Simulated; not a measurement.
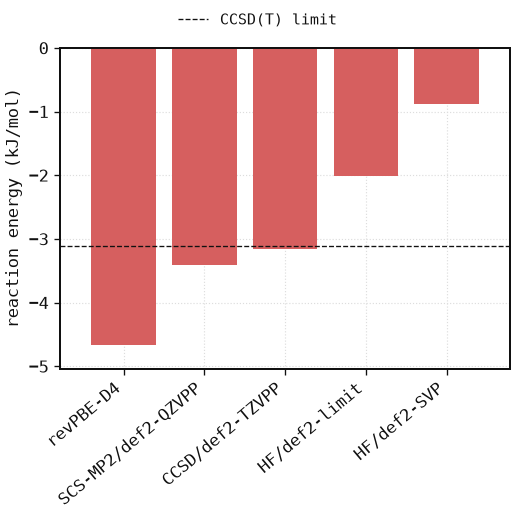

Electronic reaction energy of BSiNH₆O (OBN[SiH3]) + CH₅N (CN) → CH₆BNO (CNBO) + SiNH₅ (N[SiH3]) (SMILES in brackets) at several levels (functionals in def2-TZVPP unless a basis is named), isolated molecules at PBE0-D4 triple-zeta geometries, minima by their frequencies, no zero-point or thermal terms. The line is frozen-core CCSD(T) at the basis limit (MP2 extrapolated from triple and quadruple zeta, plus CCSD(T) less MP2 in a smaller set). The distance of SCS-MP2/def2-QZVPP, CCSD/def2-TZVPP and HF/def2-SVP to the limit includes basis error.

**What range do the values span, the line included?**

From −4.7 kJ/mol (revPBE-D4) to −0.9 kJ/mol (HF/def2-SVP).

**What do zero-point energy and temperature add?**

Zero-point change −2.4 kJ/mol; at 298.15 K and 1 bar the CCSD(T) limit plus thermal terms gives an enthalpy of reaction of −5.1 and a free energy of −5.8 kJ/mol (harmonic PBE0-D4 modes, ideal gas).

Known limits of this run: one conformer of each flexible molecule.
